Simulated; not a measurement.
# Band gap in an electric field: Ga₂S₂ four layers, AB

Runs of a Ga₂S₂ four layers, AB, by PBE; each point is a run of its own.

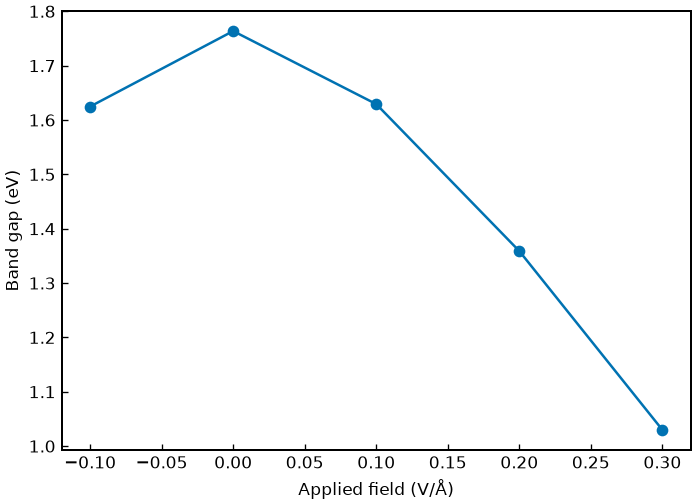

Without a field the gap is 1.76 eV; at 0.3 V/Å it is 1.03 eV.

| Applied field (V/Å) | Band gap (eV) |
| --- | --- |
| −0.1 | 1.62 |
| 0 | 1.76 |
| 0.1 | 1.63 |
| 0.2 | 1.36 |
| 0.3 | 1.03 |

Values given without a source come from calculations.

Measured cost of this study's runs, whether or not they are used above (PBE-D3(BJ), GaS, 16 atoms, k-mesh 18×18×1, cutoff 420 eV), all on 4 threads of Intel Xeon Platinum 8488C (Sapphire Rapids), shared host:

| run | runs | wall time |
| --- | --- | --- |
| SCF, bands and DOS | 1 | 2.4 min |
| SCF and bands | 4 | 2 to 2.3 min each |
